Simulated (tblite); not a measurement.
**Run report: AlGeH₃Cl₂, polarizability calculation**

System: AlGeH₃Cl₂, SMILES [Cl][Al]([Cl])[GeH3].
Method: GFN2-xTB, R-SCC (tblite 0.8.0).

The geometry comes from this level: PBE0-D4/def2-TZVP.

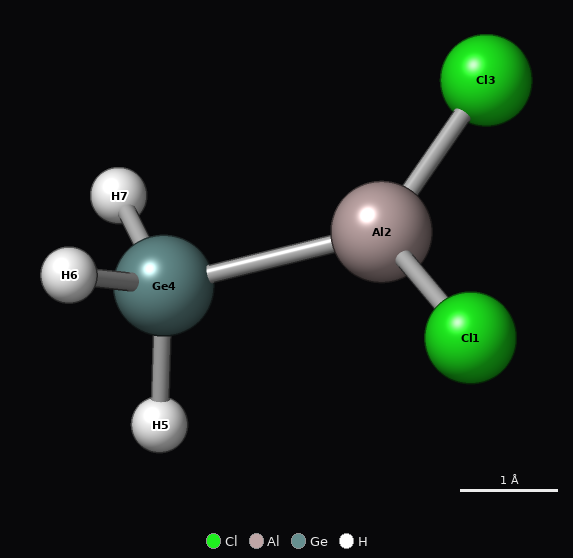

*The input geometry (ball-and-stick view, seen at a tilt; atoms are numbered from 1 in the order of the input). Sticks mark near contacts.*

### Key numbers

| quantity | value |
| --- | --- |
| outcome | converged |
| total energy | −13.760457 hartree |
| basis functions | 39 |
| largest force | 0.922 eV/Å |
| HOMO | −10.79 eV |
| LUMO | −6.72 eV |
| dipole moment | 1.45 D |
| hardware | 1 thread of Intel Xeon @ 2.70GHz, 189 GiB of memory available, shared host |
| peak memory | 0.068 GiB |

### The input (run.py)
```python
# GFN2-xTB finite-field polarizability
import json
import numpy as np
from tblite.interface import Calculator
from tblite.library import ffi
from tblite.interface import symbols_to_numbers

symbols = list(map(str, np.loadtxt("molecule.xyz", skiprows=2, usecols=0, dtype=str, ndmin=1)))
numbers = np.array(symbols_to_numbers(symbols))
positions = np.loadtxt("molecule.xyz", skiprows=2, usecols=(1, 2, 3), ndmin=2) / 0.529177210903

def dipole(field):
    calculator = Calculator("GFN2-xTB", numbers, positions, charge=0, uhf=0)
    calculator.set("verbosity", 0)
    calculator.set("accuracy", 0.01)
    calculator.add("electric-field", ffi.new("double[3]", list(field)))
    return calculator.singlepoint()

F = 0.001  # field step, atomic units
result = dipole([0.0, 0.0, 0.0])
alpha = np.array([(dipole(F * v).get('dipole') - dipole(-F * v).get('dipole')) / (2 * F) for v in np.eye(3)])
print(f"E = {result.get('energy'):.8f} Eh")
print("polarizability tensor (bohr^3)")
for row in alpha:
    print("".join(f"{v:12.4f}" for v in row))
w = np.linalg.eigvalsh((alpha + alpha.T) / 2)
print("principal values", np.round(w, 3), " isotropic %.3f" % w.mean())
out = {k: np.asarray(result.get(k)).tolist() for k in ("energy", "gradient", "charges", "dipole", "orbital-energies", "orbital-occupations")}
out.update(symbols=symbols, positions=(positions * 0.529177210903).tolist(), alpha=alpha.tolist())
json.dump(out, open("results.json", "w"))
```

### File molecule.xyz
```
7

Cl    -0.424100    -2.652100     1.313100
Al     0.619800    -0.950500     0.693500
Cl     2.634800    -0.825400     1.232600
Ge    -0.498400     0.806000    -0.607300
H     -1.057800     0.219800    -1.914600
H     -1.678600     1.383800     0.192100
H      0.465500     1.950200    -0.955200
```

Command:
```bash
python run.py
```

### The program's output
```
E = -13.76045695 Eh
polarizability tensor (bohr^3)
    149.5056      7.0089     12.6540
      7.0085    139.3660    -22.3655
     12.6556    -22.3659    110.8531
principal values [ 94.764 151.631 153.33 ]  isotropic 133.242
```

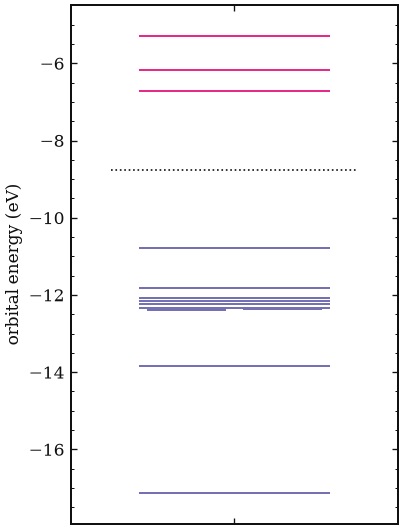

*Orbital energies near the frontier; the dotted line parts filled from empty levels, and levels within 0.02 eV of each other stand side by side.*

Highest filled −10.79 eV, lowest empty −6.72 eV, 4.07 eV apart.

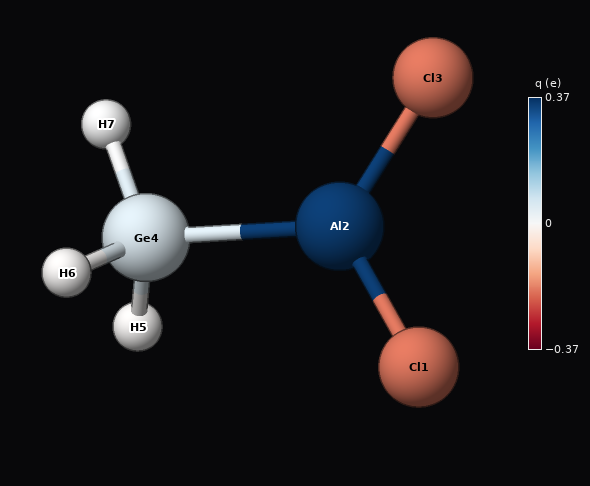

*Mulliken charges, as the colour of each atom (ball-and-stick view, seen at a tilt; atoms are numbered from 1 in the order of the input).*

By element: Cl −0.20, Al +0.35, Ge +0.05 and H 0.00 e.

Time and hardware: the tblite run behind this (7 atoms in its input) took 0.37 s of wall time on one thread of Intel Xeon at 2.7 GHz. The machine was shared with other jobs.
